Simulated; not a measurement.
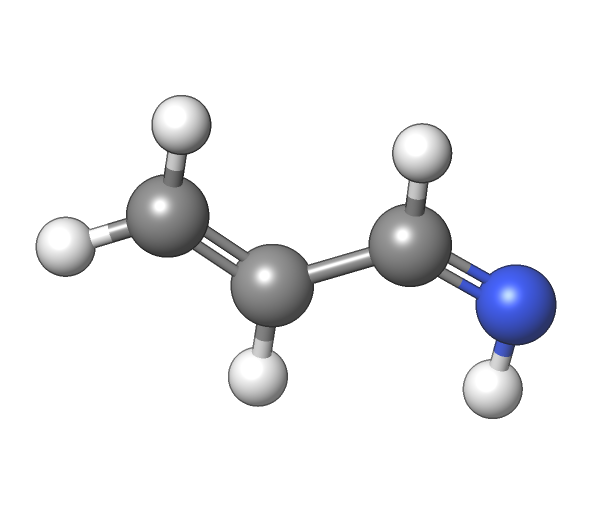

Colours: carbon grey, nitrogen blue, hydrogen white.

The geometry was computed by an optimisation with PBE0-D4/def2-TZVP. No frequency run is at hand to confirm it as a minimum.

Describe the molecule.

It has 9 atoms: 3 carbon, 5 hydrogen and 1 nitrogen (C3H5N). Its SMILES string is `[H]/N=C\C=C`. It has no ring. Among its groups: alkene, imine. The point group is Cs. All atoms lie on one plane. Coordination: 3 C trigonal planar; 1 N bent.

Timing: a run of the PBE0-D4/def2-TZVP relaxation behind this (9 atoms in its input) needed 25 s of wall time on 2 threads of Intel Xeon Platinum 8259CL. The host was shared, and the program was a development build.
